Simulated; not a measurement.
# Infrared and Raman spectrum of LaN from first principles

LaN (space group F4̄3m, No. 216), with a = 5.505 Å. Zone-centre modes computed with LDA by linear response on a 4 × 4 × 4 mesh of wavevectors (a plane-wave cutoff of 420 eV and 8 × 8 × 8 k-points), at the computed lattice constants. Each line is drawn with a width of 12 cm⁻¹, chosen for the plot; the lines are those of transverse modes, and the longitudinal ones of polar modes lie higher.

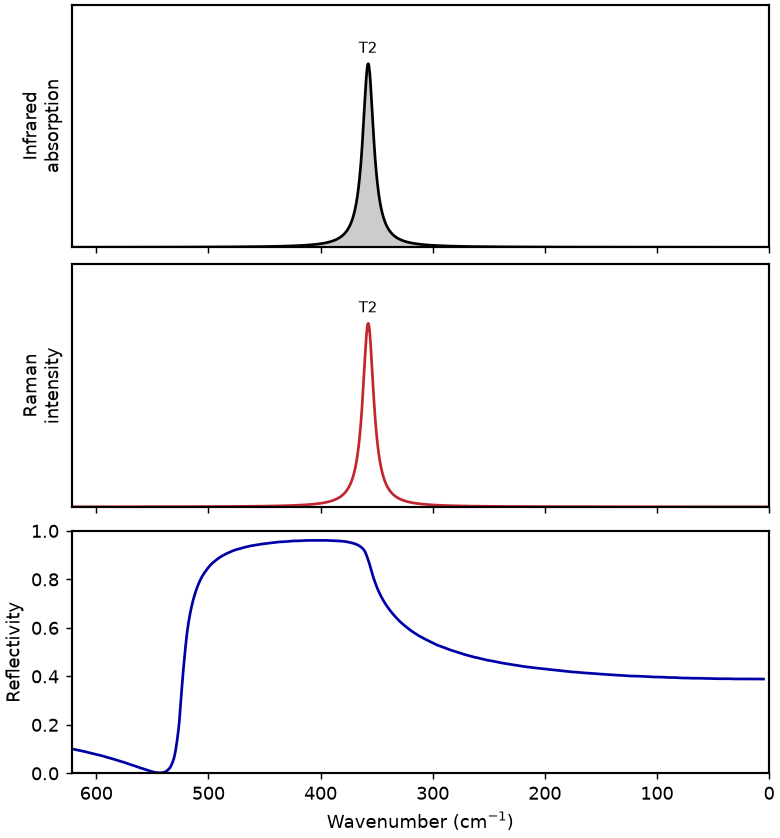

With two atoms in the primitive cell there are 3 optical modes. The two transverse ones lie at 357.5 cm⁻¹; the longitudinal one is lifted by its electric field. The crystal lacks a centre of inversion, which lets a mode appear in both spectra: 358 cm⁻¹. The vibrations raise the dielectric constant from 8.63 (electrons alone) to 18.59. By the Lyddane–Sachs–Teller relation the longitudinal partner of the single infrared mode then lies at 525 cm⁻¹. More than 80 % of the light is reflected from about 350 to 505 cm⁻¹: the reststrahlen band. The reflectivity treats each mode as an oscillator whose damping is assumed to be 2 % of its frequency.

This is a hypothetical crystal: its structure was drawn up for calculations, not measured.

Cost of the run (DFPT phonons and Raman tensors, LDA, LaN, 2 atoms, k-mesh 8×8×8, cutoff 420 eV, q-mesh 4×4×4): 4.7 min of wall time on 4 threads of Arm Neoverse V2, overloaded host.
